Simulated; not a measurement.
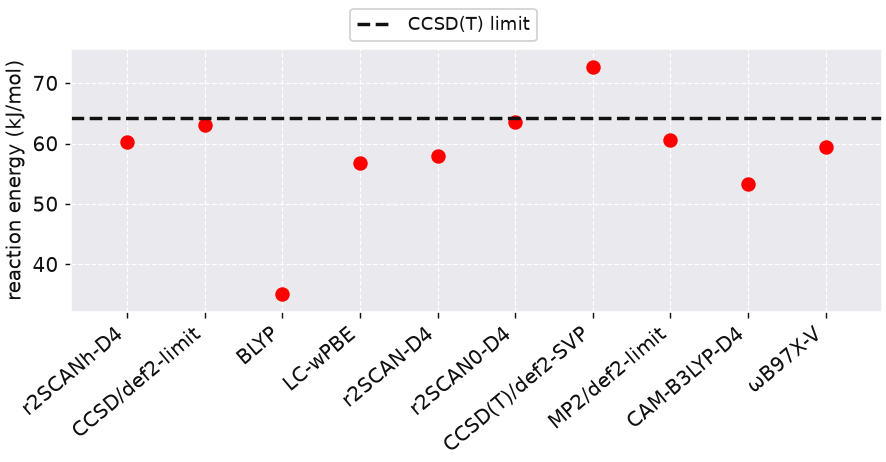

Electronic reaction energy of CH₈AlClSi₂ ([AlH2][SiH]([SiH3])CCl) + ZnClF ([F][Zn][Cl]) → AlSi₂H₆Cl ([AlH2][SiH]([SiH3])Cl) + CH₂ClFZn ([F][Zn][CH2]Cl) (SMILES in brackets) at several levels (functionals in def2-TZVPP unless a basis is named), isolated molecules at PBE0-D4 triple-zeta geometries, minima by their frequencies, no zero-point or thermal terms. The line is frozen-core CCSD(T) at the basis limit (MP2 extrapolated from triple and quadruple zeta, plus CCSD(T) less MP2 in a smaller set). Choice of cores on heavy atoms: Zn/Cu 3s3p. No dispersion term is added to BLYP and LC-wPBE. The distance of CCSD(T)/def2-SVP to the limit includes basis error.

Question: Which level comes closest to the line (CCSD(T) limit), and which misses most?

Answer: Closest r2SCAN0-D4 (63.7 kJ/mol), against 64.3 kJ/mol; farthest BLYP (35.2 kJ/mol).

Question: Give the values.

Answer:
| level | kJ/mol | less CCSD(T) limit |
| --- | --- | --- |
| r2SCANh-D4 | 60.3 | −3.9 |
| CCSD/def2-limit | 63.0 | −1.2 |
| BLYP | 35.2 | −29.1 |
| LC-wPBE | 56.8 | −7.5 |
| r2SCAN-D4 | 58.0 | −6.3 |
| r2SCAN0-D4 | 63.7 | −0.6 |
| CCSD(T)/def2-SVP | 72.7 | 8.4 |
| MP2/def2-limit | 60.6 | −3.7 |
| CAM-B3LYP-D4 | 53.3 | −11.0 |
| ωB97X-V | 59.5 | −4.8 |
| CCSD(T) limit | 64.3 | 0.0 |

Known limits of this run: no scalar relativity up to krypton; one conformer of each flexible molecule.
